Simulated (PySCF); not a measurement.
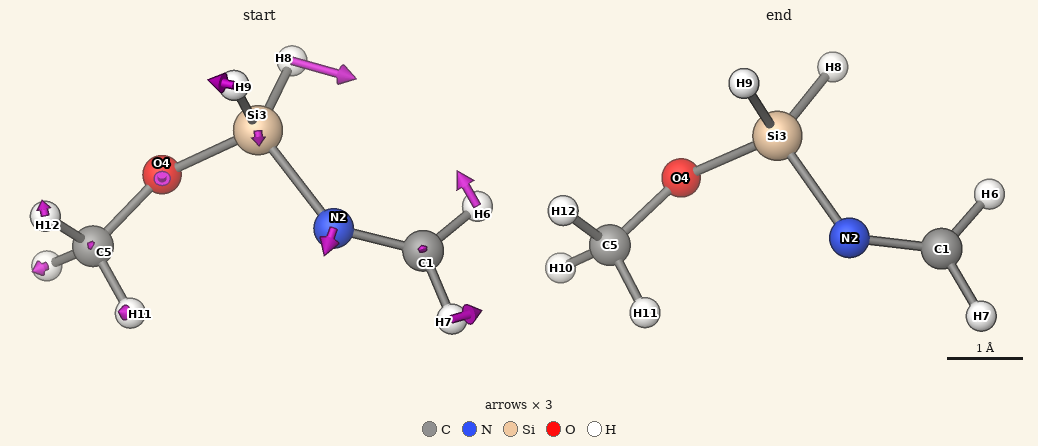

The structure of C₂H₇NOSi before (left) and after (right) a relaxation, at one scale. The purple arrows give the displacements, 3 times their true length.

A ball-and-stick model, seen face on.

The start comes from GFN2-xTB.

Computed with PySCF, PBE0-D3(BJ)/def2-SVP geometry optimisation, gas phase. 

Q: Describe what moved and what it gained.

A: The atom that moves furthest after the best rigid fit is H8 (0.32 Å). Largest moves by element: H 0.32 Å, N 0.14 Å, O 0.09 Å, Si 0.07 Å, C 0.03 Å. Some distances before and after: Si3–H8 1.456 → 1.493 Å, Si3–O4 1.619 → 1.654 Å, N2–Si3 1.730 → 1.753 Å, C1–H6 1.095 → 1.113 Å. Bond angles that change, for instance: C1–N2–Si3 135.4° → 125.4°, O4–Si3–H8 98.1° → 106.1°, N2–Si3–H8 119.9° → 113.0°. After 8 geometry steps the energy has fallen by 3.68 kcal/mol. Largest force component: 1 eV/Å at the start, 0.019 eV/Å at the end.

Timing: the PBE0-D3(BJ)/def2-SVP geometry optimisation behind this (12 atoms in its input) took 27 s of wall time on one thread (processor not recorded).
